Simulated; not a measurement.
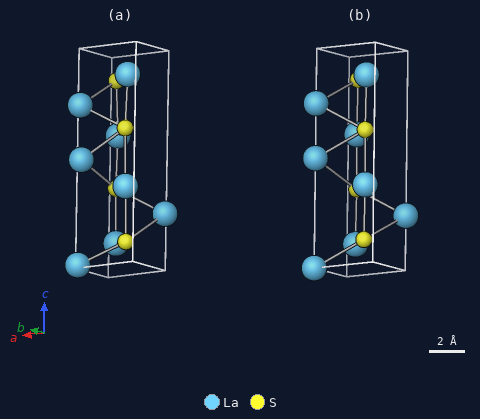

The structure of a crystal of La2S (a generated structure, set up in P1) (coarse preliminary run) before (left) and after (right) a relaxation, at one scale.

A ball-and-stick model of the cell of the calculation, seen from a free direction.

Method: DFT PBE, scalar-relativistic, plane waves, PAW. Settings: plane-wave cutoff 420 eV; k-point mesh 6 × 6 × 2; occupations gaussian; smearing width 0.2 eV; no spin polarisation; cell and atoms relaxed; force threshold 0.025 eV/Å; at most 60 steps.

> What changed between the two?

The run was cut off at its time limit before the relaxation converged, so the last structure is only a point on the way. The largest move relative to the cell is that of an S atom, 0.25 Å roughly along [−3 −1 0]. By element the largest moves are S 0.25 Å, La 0.24 Å. The drawn cell changes as follows: a 5.201 → 5.311 Å (+2.1 %), b 5.316 → 5.349 Å (+0.6 %), c 12.616 → 12.613 Å (0.0 %), α 88.8° → 89.6°, β 91.5° → 90.4°; the volume changes by +2.8 %. Among the contacts that change: La–S 3.793 → 3.414 Å, La–S 3.100 → 3.458 Å, La–S 3.096 → 3.399 Å, La–S 2.765 → 3.066 Å. Among the angles between lasting bonds that change: S–La–S 168.1° → 179.9°, S–La–S 168.6° → 179.8°, S–La–S 170.6° → 179.9°. The space group stays P1 (No. 1). Over 2 geometry steps the energy falls by 54.9 meV per atom. The largest force component goes from 0.89 to 0.028 eV/Å. The pressure goes from 2.74 to 0.07 GPa. Cost: 9.7 min on 1 thread of Arm Neoverse V1, on a shared host, peak memory 0.89 GiB.
